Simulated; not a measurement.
## Run report: GeF4, frequency calculation

GeF4, computed with HF/6-31G*, RHF.

The geometry was optimised with HF/6-31G*.

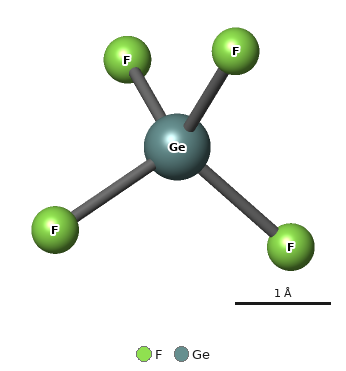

**Figure 1.** The structure (ball-and-stick view, seen at a tilt). Sticks mark near contacts.

## The input
```yaml
crystal:
  periodic: [false, false, false]
  atoms:
    - {symbol: F, position_ang: [-0.449616, 0.094418, 1.608914]}
    - {symbol: Ge, position_ang: [0.000000, 0.000002, 0.000000]}
    - {symbol: F, position_ang: [1.264377, -1.083706, -0.163101]}
    - {symbol: F, position_ang: [-1.301855, -0.520294, -0.913312]}
    - {symbol: F, position_ang: [0.487094, 1.509590, -0.532501]}
basis:
  gaussian: {orbitals: "6-31G*"}
hamiltonian: {xc: hf}
phonons: {temperatures: {t_min: 298.15, t_max: 298.15, t_step: 1}}
```

Machine: 1 thread of Arm Neoverse V2, 24 GiB of memory available, shared host.

Command:
```bash
dft run molecule.yaml --threads 1 --pin off --max-ram 3480MiB --events-out events.jsonl --progress --plain --runs-dir runs
```

## Log
```
Functional definition: HF
  name "HF"
  exchange = exact_x
  correlation = 0
897 factors; integrals over basis functions are off by at most 1.4e-4 eV
mean field evaluation 1: about -67290.1482 eV, gradient 4.4e1 eV
mean field evaluation 2: about -67290.1967 eV, gradient 4.5e1 eV
mean field evaluation 4: about -67293.3329 eV, gradient 2.4e0 eV
mean field evaluation 8: about -67293.3429 eV, gradient 6.8e-5 eV
mean field -67293.34294170 eV, -2472.9847400413 hartree, gradient 1.4e-5 eV, S^2 0.000000; 0 other end points of the search recorded, 0 dependent functions left out
the calculation of the forces begins
reference -67293.34294170 eV, -2472.9847400413 hartree; 34, 34 occupied and 61, 61 virtual orbitals, 897 factors
these checks for a lower state are left out or cut short: stability, starts, cluster_reference, orbital_swaps, neighbouring_geometries, increment
897 factors; integrals over basis functions are off by at most 1.4e-4 eV
mean field evaluation 16: about -67293.3429 eV, gradient 9.5e-5 eV
mean field -67293.34292758 eV, -2472.9847395223 hartree, gradient 1.4e-6 eV, S^2 0.000000; 0 other end points of the search recorded, 0 dependent functions left out
the calculation of the forces begins
reference -67293.34292758 eV, -2472.9847395223 hartree; 34, 34 occupied and 61, 61 virtual orbitals, 897 factors
these checks for a lower state are left out or cut short: stability, starts, cluster_reference, orbital_swaps, neighbouring_geometries, increment
897 factors; integrals over basis functions are off by at most 1.4e-4 eV
mean field -67293.34292756 eV, -2472.9847395217 hartree, gradient 1.4e-6 eV, S^2 0.000000; 0 other end points of the search recorded, 0 dependent functions left out
the calculation of the forces begins
reference -67293.34292756 eV, -2472.9847395217 hartree; 34, 34 occupied and 61, 61 virtual orbitals, 897 factors
these checks for a lower state are left out or cut short: stability, starts, cluster_reference, orbital_swaps, neighbouring_geometries, increment
897 factors; integrals over basis functions are off by at most 1.4e-4 eV
mean field evaluation 32: about -67293.3429 eV, gradient 2.5e-6 eV
mean field -67293.34287877 eV, -2472.9847377286 hartree, gradient 2.5e-6 eV, S^2 0.000000; 0 other end points of the search recorded, 0 dependent functions left out
the calculation of the forces begins
reference -67293.34287877 eV, -2472.9847377286 hartree; 34, 34 occupied and 61, 61 virtual orbitals, 897 factors
these checks for a lower state are left out or cut short: stability, starts, cluster_reference, orbital_swaps, neighbouring_geometries, increment
897 factors; integrals over basis functions are off by at most 1.4e-4 eV
mean field -67293.34287903 eV, -2472.9847377384 hartree, gradient 2.2e-6 eV, S^2 0.000000; 0 other end points of the search recorded, 0 dependent functions left out
the calculation of the forces begins
reference -67293.34287903 eV, -2472.9847377384 hartree; 34, 34 occupied and 61, 61 virtual orbitals, 897 factors
these checks for a lower state are left out or cut short: stability, starts, cluster_reference, orbital_swaps, neighbouring_geometries, increment
897 factors; integrals over basis functions are off by at most 1.4e-4 eV
mean field -67293.34276243 eV, -2472.9847334535 hartree, gradient 1.9e-6 eV, S^2 0.000000; 0 other end points of the search recorded, 0 dependent functions left out
the calculation of the forces begins
reference -67293.34276243 eV, -2472.9847334535 hartree; 34, 34 occupied and 61, 61 virtual orbitals, 897 factors
these checks for a lower state are left out or cut short: stability, starts, cluster_reference, orbital_swaps, neighbouring_geometries, increment
897 factors; integrals over basis functions are off by at most 1.4e-4 eV
mean field -67293.34276239 eV, -2472.9847334519 hartree, gradient 1.9e-6 eV, S^2 0.000000; 0 other end points of the search recorded, 0 dependent functions left out
the calculation of the forces begins
reference -67293.34276239 eV, -2472.9847334519 hartree; 34, 34 occupied and 61, 61 virtual orbitals, 897 factors
these checks for a lower state are left out or cut short: stability, starts, cluster_reference, orbital_swaps, neighbouring_geometries, increment
897 factors; integrals over basis functions are off by at most 1.4e-4 eV
mean field -67293.34283033 eV, -2472.9847359487 hartree, gradient 1.1e-6 eV, S^2 0.000000; 0 other end points of the search recorded, 0 dependent functions left out
the calculation of the forces begins
reference -67293.34283033 eV, -2472.9847359487 hartree; 34, 34 occupied and 61, 61 virtual orbitals, 897 factors
these checks for a lower state are left out or cut short: stability, starts, cluster_reference, orbital_swaps, neighbouring_geometries, increment
897 factors; integrals over basis functions are off by at most 1.4e-4 eV
mean field evaluation 64: about -67293.3428 eV, gradient 2.8e-6 eV
mean field -67293.34283121 eV, -2472.9847359811 hartree, gradient 2.8e-6 eV, S^2 0.000000; 0 other end points of the search recorded, 0 dependent functions left out
the calculation of the forces begins
reference -67293.34283121 eV, -2472.9847359811 hartree; 34, 34 occupied and 61, 61 virtual orbitals, 897 factors
these checks for a lower state are left out or cut short: stability, starts, cluster_reference, orbital_swaps, neighbouring_geometries, increment
897 factors; integrals over basis functions are off by at most 1.4e-4 eV
mean field -67293.34292731 eV, -2472.9847395124 hartree, gradient 1.4e-6 eV, S^2 0.000000; 0 other end points of the search recorded, 0 dependent functions left out
the calculation of the forces begins
reference -67293.34292731 eV, -2472.9847395124 hartree; 34, 34 occupied and 61, 61 virtual orbitals, 897 factors
these checks for a lower state are left out or cut short: stability, starts, cluster_reference, orbital_swaps, neighbouring_geometries, increment
897 factors; integrals over basis functions are off by at most 1.4e-4 eV
mean field -67293.34292729 eV, -2472.9847395117 hartree, gradient 1.4e-6 eV, S^2 0.000000; 0 other end points of the search recorded, 0 dependent functions left out
the calculation of the forces begins
reference -67293.34292729 eV, -2472.9847395117 hartree; 34, 34 occupied and 61, 61 virtual orbitals, 897 factors
Total energy: -67293.34294170 eV, -2472.9847400413 hartree
Atom 0 at    -0.449616     0.094418     1.608914 Å, force    -0.000004     0.000004    -0.000004 eV/Å
Atom 1 at     0.000000     0.000002     0.000000 Å, force     0.000001    -0.000001     0.000002 eV/Å
Atom 2 at     1.264377    -1.083706    -0.163101 Å, force    -0.000002     0.000003    -0.000006 eV/Å
Atom 3 at    -1.301855    -0.520294    -0.913312 Å, force     0.000000    -0.000005     0.000004 eV/Å
Atom 4 at     0.487094     1.509590    -0.532501 Å, force     0.000004    -0.000000     0.000004 eV/Å
Dipole moment:    -0.000000     0.000000    -0.000000 e Å
Vibrations: 221.54 221.54 296.60 296.60 296.60 788.20 860.43 860.44 860.44 cm⁻¹, zero-point energy 0.291511 eV
```

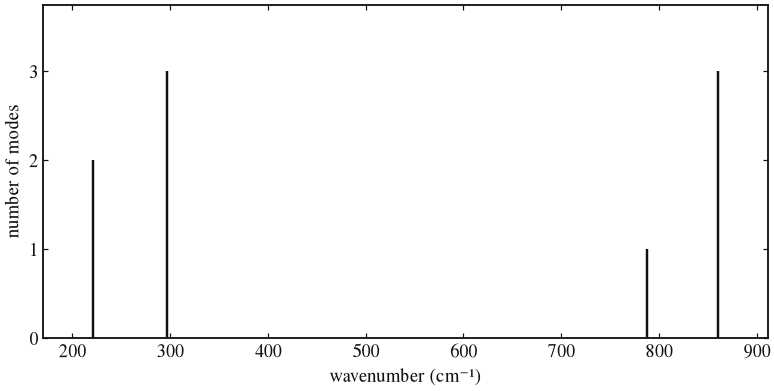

**Figure 2.** Harmonic vibrational wavenumbers from the force constants; neighbouring modes closer than 3 cm⁻¹ are counted in one stick. 9 modes from 222 to 860 cm⁻¹, none imaginary.

## Results in brief

| quantity | value |
| --- | --- |
| outcome | converged |
| total energy | −2472.984740 hartree |
| basis functions | 95 |
| largest force | 0.000 eV/Å |
| zero-point energy | 0.010713 hartree |
| dipole moment | 0.00 D |
| wavenumbers, lowest and highest | 222 and 860 cm⁻¹ |
| wall time | 18 s |
| peak memory | 0.19 GiB |
